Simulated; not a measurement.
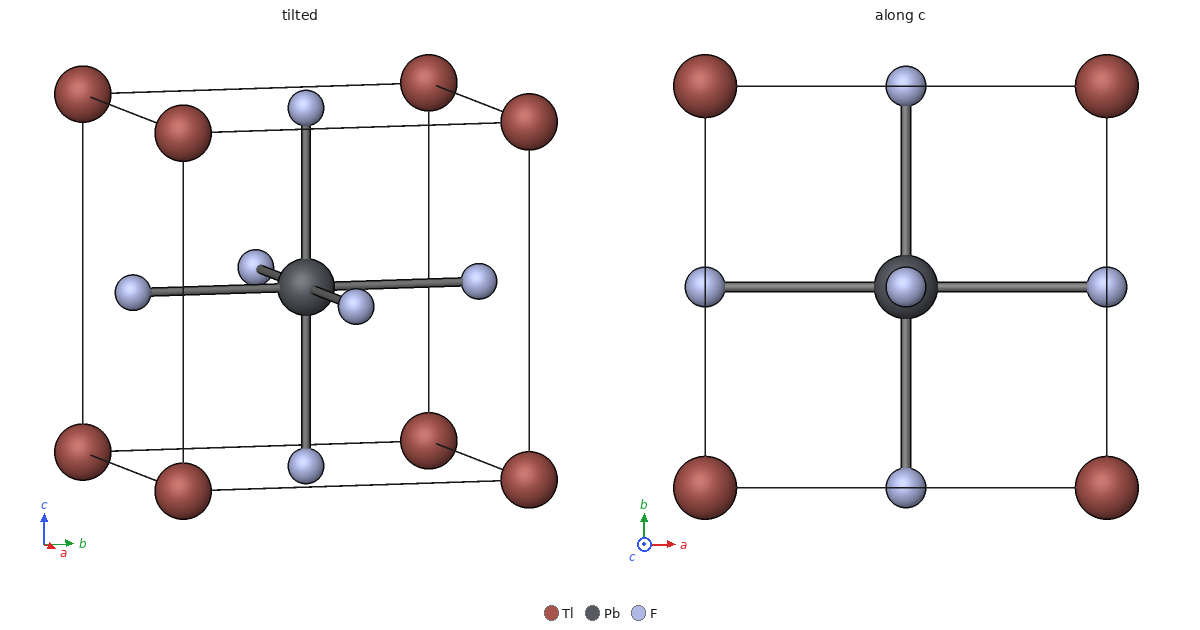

Drawn in the ball-and-stick manner and seen slightly off an axis and along the c axis. The parallelepiped is the conventional unit cell.

TlPbF₃, cubic perovskite, space group Pm-3m (No. 221), a = 4.898 Å, b = 4.898 Å, c = 4.898 Å, α = 90.00°, β = 90.00°, γ = 90.00°. The structure was taken from a structure type filled with these elements by a generator (whether the compound takes this form wasn't checked). The cell was then strained or its atoms displaced on purpose. It was run through an electronic-structure code as a DFT input.

This one geometry was computed with an electronic-structure code (DFT, plane waves, PAW) at three levels of theory: HSE06, r2SCAN and PBE. It was relaxed with r2SCAN and then strained.

Q: Which level gives the highest pressure at this volume, and what does that say about its equilibrium volume?

A: Highest: PBE (-1.0 GPa), which points to the largest equilibrium volume. Lowest, with the smallest volume: r2SCAN (-2.9 GPa). Levels within 0.5 GPa of each other can't be told apart.

Q: How does the band gap change with the level of theory?

A: PBE: a gap of 1.98 eV, indirect; r2SCAN: a gap of 2.25 eV, indirect; HSE06: a gap of 2.90 eV, indirect.

Q: Collect the results in a table.

A:
| level | cutoff (eV) | k-mesh of the run's cell | gap (eV) | pressure (GPa) |
| --- | --- | --- | --- | --- |
| HSE06 | 420 | 4×4×4 | 2.90 | -1.7 |
| r2SCAN | 500 | 6×6×6 | 2.25 | -2.9 |
| PBE | 420 | 6×6×6 | 1.98 | -1.0 |

Gaps are taken on the k-mesh, the band path or extra points of each run.

Wall-clock times with 5 atoms in the input: PBE single point, 6.6 s; r2SCAN single point, 12 s; HSE06 single point, 3.4 min. They ran on 2 threads (processor not recorded). Each time covers all that its run computed. The program was a development build.
